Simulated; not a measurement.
CO···N2 (SMILES [C-]#[O+].N#N)

```xyz
4

C     0.3507   -0.4152   -2.2323
O    -0.2882    0.2596   -1.6009
N     0.3366   -0.2522    1.5052
N    -0.3936    0.3941    1.9910
```

Geometry: rigid move from PBE0-D4/def2-TZVP.

All numbers below come from RKS PBE0-D4/def2-TZVPPD.

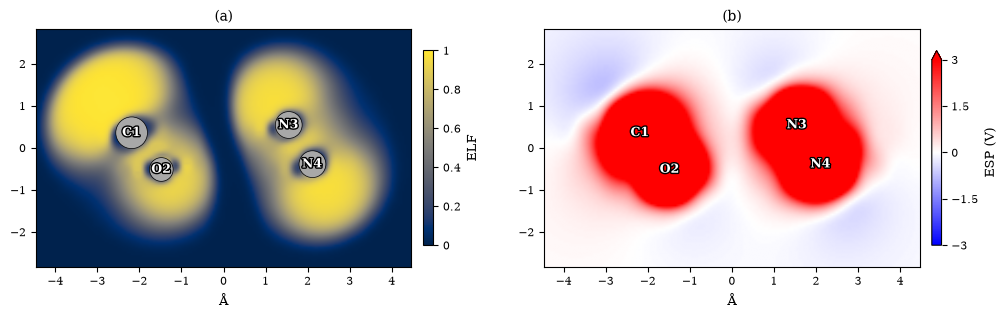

Figure 1. (a) ELF; (b) electrostatic potential on the molecular plane. Grey discs cover the atomic cores in the ELF map.

Question: Describe what can be read from this map.

Answer: Atoms in the plane: C, O and N. N3···O2 (3.21 Å): the ELF dips to about 0 between them: a weak contact between the two molecules. N–N (1.09 Å): the ELF peaks at about 0.85 between the atoms: a multiple bond. C–O (1.12 Å): the ELF peaks at about 0.85 between the atoms: a multiple bond. The ELF also peaks beside O2, N4, C1 and N3, away from the bonds: lone-pair regions. Outside the dense part of the complex the potential is most negative (−0.7 V) near C1.

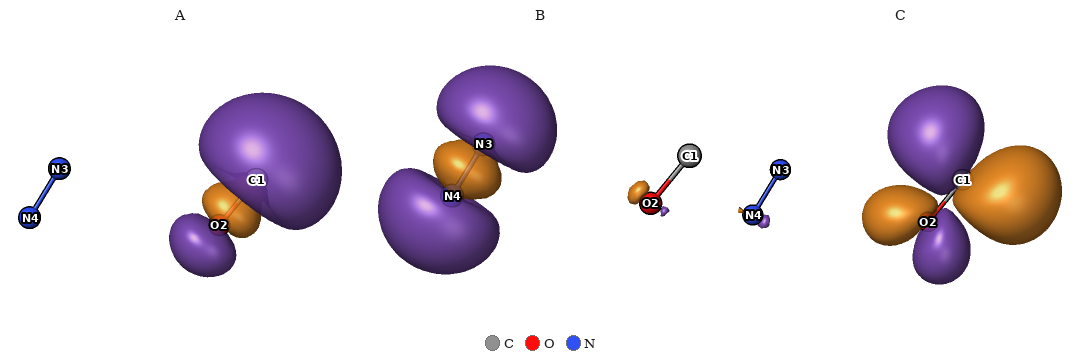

Figure 2. Three frontier orbitals at ±0.1 Å⁻³ᐟ² (orange and purple are the two phases), in no order.

Question: Order the three orbitals by energy and name them.

Answer: B is the HOMO−1 (−12.21 eV). Its weight (Hirshfeld) is mainly on N4 (about 50 %) and N3 (about 50 %); it is symmetric in the molecular plane (an in-plane orbital: σ, lone-pair or in-plane π type). A is the HOMO (−10.73 eV). By Hirshfeld shares it lies mainly on C1 (about 85 %) and O2 (about 15 %); it is symmetric in the molecular plane (an in-plane orbital: σ, lone-pair or in-plane π type). C is the LUMO (−0.70 eV). By Hirshfeld shares it lies mainly on C1 (about 70 %) and O2 (about 30 %); it is symmetric in the molecular plane (an in-plane orbital: σ, lone-pair or in-plane π type).

Question: What is the HOMO–LUMO gap?

Answer: 10.03 eV between the orbital energies.

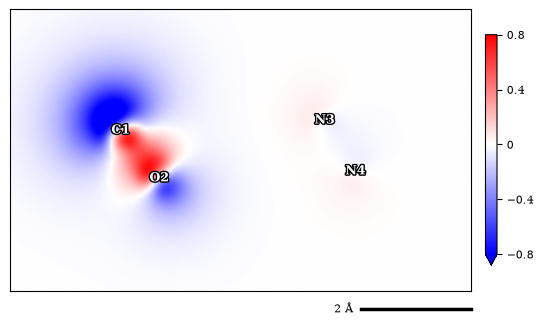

Figure 3. The HOMO on the molecular plane (values in Å⁻³ᐟ²; the overall sign is arbitrary).

Question: What is the character of this orbital?

Answer: By Hirshfeld shares it lies mainly on C1 (about 85 %) and O2 (about 15 %); it is symmetric in the molecular plane (an in-plane orbital: σ, lone-pair or in-plane π type). Its energy is −10.73 eV.

The PBE0-D4/def2-TZVPPD run behind this (4 atoms in its input) took 0.85 s of wall time on 2 threads (processor not recorded). Launch command: `dft run in.yaml --threads 2 --pin off --events-out ev --progress --plain --max-ram 5222MiB`. The program was a development build.
